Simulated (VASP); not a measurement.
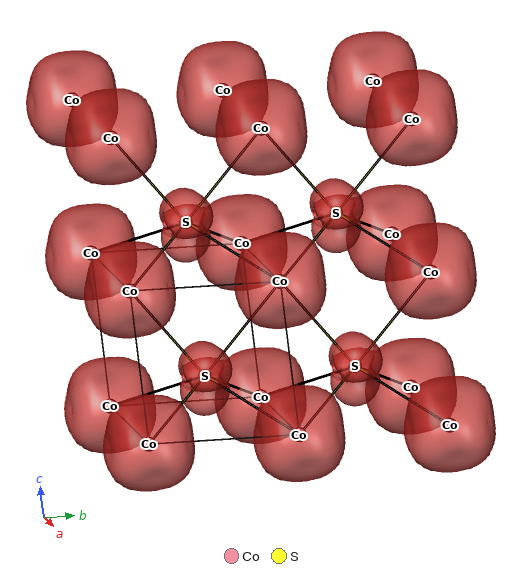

*CoS. Isosurface of the spin density (up minus down) at +0.04 e/Å³ (red), seen slightly off an axis. Sticks mark near contacts.*

Space group Pm; a generated structure, not necessarily the stable one; built by placing these elements on a known structure type; changed on purpose from its base cell (strain = 0.02); computed pressure about −15 GPa in this cell; spin-polarised.

Theory: VASP Kohn-Sham DFT of a periodic cell, PBE, VASP PAW PBE potentials, recommended (VASP 6.6.1).

Core electrons are frozen (PAW), and the valence fields are smoothed inside the atomic spheres.

> Where is the spin, and how is it ordered?

The spin density sits on Co: +2.1 μB in one cell of 2 atoms, with smaller moments on S (up to +0.14 μB): parallel moments, as they must be, since the calculation's own cell holds one magnetic site. The cell of the calculation (2 atoms) carries 2.3 μB of net spin moment.

Run time: the PBE single point behind this (2 atoms in its input) took 77 s of wall time on one MPI rank of Intel Xeon 6975P-C (Granite Rapids). Launch command: `mpirun -np 1 vasp_std > vasp.out`. The host was shared with other jobs, which can slow a run.
